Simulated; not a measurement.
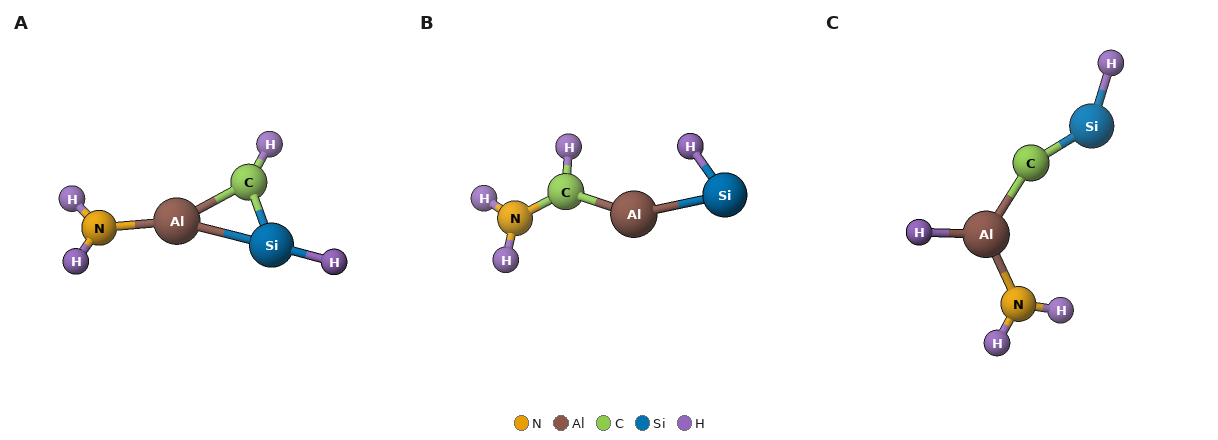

3 stationary structures of one formula. Geometries: PBE0-D4/def2-TZVP. Electronic energies: B3LYP-D4/def2-TZVPP, without zero-point energy. No frequency run is at hand to confirm each as a minimum. Each is one conformer, not always the lowest.

> Which structure is the most stable?

A is lowest (Cs); C lies 126.8 kJ/mol above it (Cs), B lies 209.5 kJ/mol above it.

Timing: 3 timed runs behind this (B3LYP-D4/def2-TZVPP; inputs of 8 atoms) took 2.9 to 3.1 s of wall time each, on 2 threads of Arm Neoverse V2. The hosts were shared with other jobs. The program was a development build.
